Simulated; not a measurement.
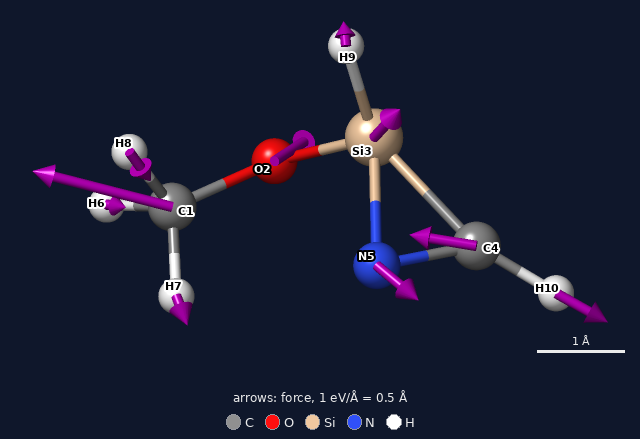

Starting geometry of C2H5NOSi (coarse preliminary run) with the computed forces as purple arrows. The picture is a ball-and-stick view, seen at a tilt.

The start comes from a force field.

Theory: RKS PBE-D4/def2-SVP. Set-up: force threshold 0.03 eV/Å; at most 200 steps.

**What follows when this structure is relaxed?**

It isn't relaxed: the largest force vector, on C1, is 3.36 eV/Å. The final displacements have little in common with the starting forces (cosine between the two patterns 0.05). H7 moves most after the best rigid fit: 0.76 Å. By element the largest moves are H 0.76 Å, N 0.71 Å, O 0.57 Å, Si 0.50 Å, C 0.30 Å. Near-neighbour distances that change, for instance: C1–O2 1.363 → 1.420 Å, C1–H8 1.157 → 1.114 Å, C4–H10 1.071 → 1.113 Å, O2–Si3 1.627 → 1.666 Å. Among the angles between lasting bonds that change: N5–Si3–H9 101.9° → 117.2°, O2–Si3–N5 105.9° → 119.6°, C4–Si3–H9 116.5° → 125.6°. Over 14 accepted moves (16 points after the start) the energy falls by 0.471 eV. The largest force component goes from 2.3 to 0.02 eV/Å. The line search rejected the trial steps at points 10, 13 of the run, counted from 0. The forces were under the threshold at step 12 (counted from 0), but the run went on from there.

The run behind this (10 atoms in its input) needed 19 s of wall time on 4 threads of Arm Neoverse V1. Launch command: `dft run in.yaml --threads 4 --pin off --events-out ev --progress --plain --max-ram 10444MiB`. The host was shared, so the time is rough. The program was a development build.
